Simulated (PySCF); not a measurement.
## Electronic structure of C$_{2}$H$_{11}$N$_{4}$Ta (SMILES CC[N]=[Ta]([NH2])([NH2])[NH2]) in real space

The calculation's input:

```
{"job": {"kind": "uv", "xc": "PBE0", "basis": "def2-SVPD", "ip": false, "nstates": 10}, "charge": 0, "multiplicity": 1}
Ta    -0.096532     0.324198    -1.164928
N     -0.130919     0.321966     0.605622
C     -0.135505     0.268569     2.025077
C      0.315743    -1.082252     2.565669
H      0.520508     1.062133     2.432077
H     -1.150306     0.493939     2.405675
H      0.297250    -1.093563     3.666897
H     -0.342785    -1.885026     2.200080
H      1.339733    -1.310221     2.232904
N      1.833247     0.308164    -1.709442
H      2.162377     0.293638    -2.672234
H      2.637647     0.306465    -1.090393
N     -1.026708     1.993849    -1.771362
H     -1.436246     2.707259    -1.176490
H     -1.145075     2.273148    -2.742598
N     -1.047162    -1.331098    -1.781274
H     -1.453200    -2.050956    -1.192064
H     -1.198377    -1.583292    -2.755467
```

Launched as:

```sh
OMP_NUM_THREADS=1 python probes_run.py task.json out
```

Geometry: PBE0-D3(BJ)/def2-SVP; core potentials replace the inner electrons of Ta.

Method: PBE0/def2-SVPD, SCF density, gas phase, scalar-relativistic core potentials on the heavy atoms in PySCF.

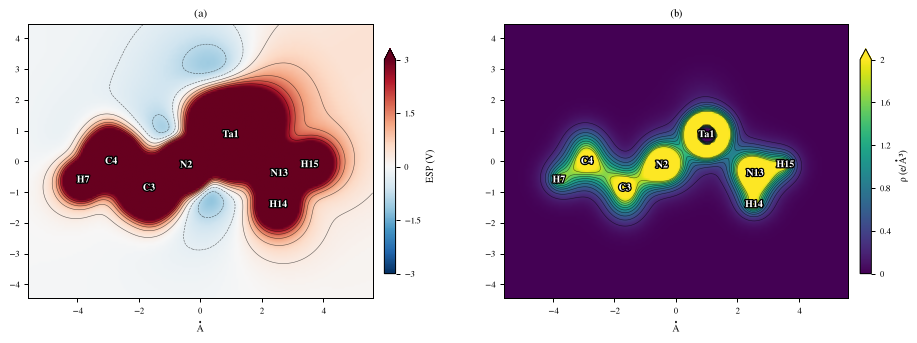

Figure 1. (a) electrostatic potential; (b) electron density on the plane of atoms H14, N13 and H15.

Question: What do the fields say about this system?

Answer:
- The plane passes through Ta, N, C and H nuclei.
- C–N (1.42 Å): the density is about 2 e/Å³ at the midpoint.
- C–C (1.52 Å): the density is about 1.7 e/Å³ at the midpoint.
- Ta–N (1.77 Å): the density is about 1.4 e/Å³ at the midpoint.
- N–H (1.02 Å): ρ at the midpoint is about 2.8 e/Å³.
- Ta–N (2.01 Å): ρ is about 0.88 e/Å³ halfway.
- In this plane, outside the dense part of the molecule, the potential is most negative (−1.2 V) near N2.

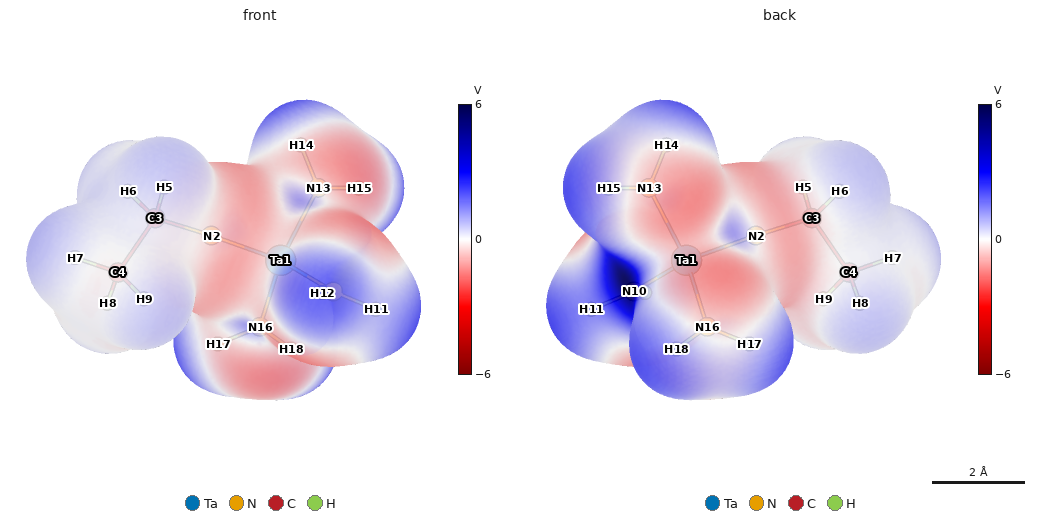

Figure 2. The molecular electrostatic potential painted on the density surface at 0.004 e/bohr³, seen from the front and from behind; the colour scale runs from red (negative) to blue (positive).

Question: Where is the surface potential most negative and most positive?

Answer: The most negative region (about −1.4 V) lies over N10, N13 and N16, the most positive (about +5.0 V) over Ta1.

Question: What dipole moment does the calculation give?

Answer: Its dipole moment is 1.47 D.

Timing: the TDDFT PBE0/def2-SVPD run behind this (18 atoms in its input) took 2.8 min of wall time on one thread of Intel Xeon at 2.5 GHz, with a peak memory of 1.1 GiB. The host was shared with other jobs.
